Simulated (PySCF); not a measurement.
# Frequency calculation, with input and output: GeH4O

- system: GeH4O
- method: RKS PBE0-D4/def2-TZVP, density fitting (PySCF 2.14.0)

The geometry comes from this level: PBE0-D4/def2-TZVP.

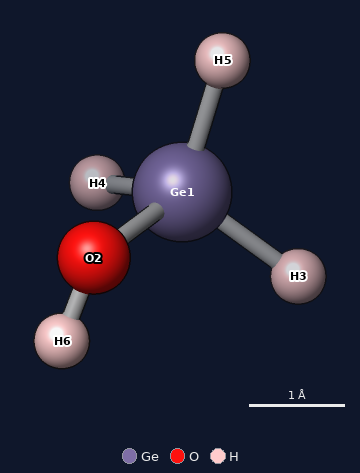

*The structure as given in the input (ball-and-stick view, seen at a tilt; atoms are numbered from 1 in the order of the input). Sticks mark near contacts.*

## Input file
```python
import json, numpy as np
from pyscf import gto, scf, dft, mp, cc
EV, BOHR = 27.211386245988, 0.529177210903
mol = gto.M(atom="""
Ge -1.033718 0.732167 -0.584692
O -0.520956 0.950531 1.108785
H -1.815356 -0.587996 -0.730929
H -1.923931 1.912354 -1.020389
H 0.276690 0.697224 -1.375616
H -1.261960 1.001288 1.715787
""", basis="def2-tzvp", charge=0, spin=0, max_memory=8670, verbose=0)
def mean_field(mol, dm=None):
    mf = dft.RKS(mol, xc="pbe0").density_fit()
    mf.conv_tol = 1e-9; mf.grids.level = 4
    mf.kernel(dm0=dm)
    if not mf.converged: mf = mf.newton().run(mf.mo_coeff, mf.mo_occ)
    assert mf.converged
    return mf
def d4(mol):
    from pyscf.dispersion.dftd4 import DFTD4Dispersion
    real = gto.M(atom=[(mol.atom_pure_symbol(i), mol.atom_coord(i)) for i in range(6)], unit='B', charge=mol.charge, spin=None, basis='def2-svp', verbose=0)
    r = DFTD4Dispersion(real, xc="pbe0", atm=True).get_dispersion(grad=True); return r["energy"], r["gradient"]
def energy_and_gradient(mol, dm=None):
    mf = mean_field(mol, dm); e, g = d4(mol)
    return mf, (mf.e_tot + e) * EV, (mf.nuc_grad_method().kernel()[:6] + g) * EV / BOHR
out = {}
from pyscf.hessian import thermo
mf = mean_field(mol); n = mol.natm; h = mf.Hessian().kernel(); x0 = mol.atom_coords()
for i in range(n):
    for a in range(3):
        g = []
        for s in (1, -1):
            x = x0.copy(); x[i, a] += s * 0.005; g.append(d4(mol.set_geom_(x, unit='B', inplace=False))[1])
        h[i, :, a, :] += (g[0] - g[1]) / 0.01
for i in range(n): h[i, i] -= h[i].sum(0)  # translational sum rule: the analytic Hessian lacks the grid's response
w = thermo.harmonic_analysis(mol, h, imaginary_freq=False)['freq_wavenumber']; r = w[w > 0] * 1.239842e-4; T = [298.15, 498.15, 698.15, 898.15]
print("Vibrations: " + " ".join(f"{a:.2f}" for a in w) + f" cm⁻¹, zero-point energy {r.sum() / 2:.6f} eV")
A = [r.sum() / 2 + 8.617333e-5 * t * np.log(1 - np.exp(-r / 8.617333e-5 / t)).sum() for t in T]
out.update(energy=(mf.e_tot + d4(mol)[0]) * EV, converged=True, hessian=(h.transpose(0, 2, 1, 3).reshape(3 * n, -1) * EV / BOHR**2).round(5).tolist(), temperatures=T, free_energy=A)
out['s2'] = mf.spin_square()[0]; out['nelec'] = mol.nelec
print(f"Total energy {out['energy']:.6f} eV, <S^2> {out['s2']:.4f}")
json.dump(out, open("out.json", "w"), default=float)
```

Run on 4 threads of Arm Neoverse V1, 23 GiB of memory available, shared host.

Command:
```bash
OMP_NUM_THREADS=4 python run.py
```

## What the program printed
```
Vibrations: 171.95 614.27 631.09 706.16 867.99 870.92 887.77 945.64 2138.40 2141.37 2194.00 3902.96 cm⁻¹, zero-point energy 0.996369 eV
Total energy -58622.242613 eV, <S^2> 0.0000
```

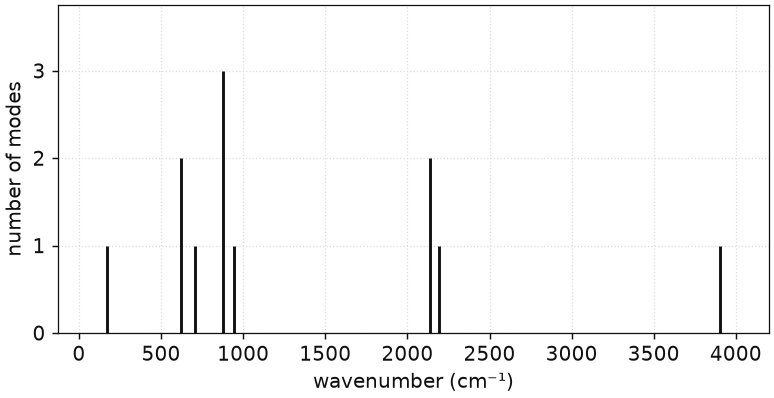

*Harmonic vibrational wavenumbers from the force constants; neighbouring modes closer than 17 cm⁻¹ are counted in one stick.*

12 modes from 172 to 3903 cm⁻¹, none imaginary.

## Summary

| quantity | value |
| --- | --- |
| outcome | converged |
| total energy | −58622.2426 eV |
| wall time | 51 s (CPU time 3 min) |
| peak memory | 1.4 GiB |
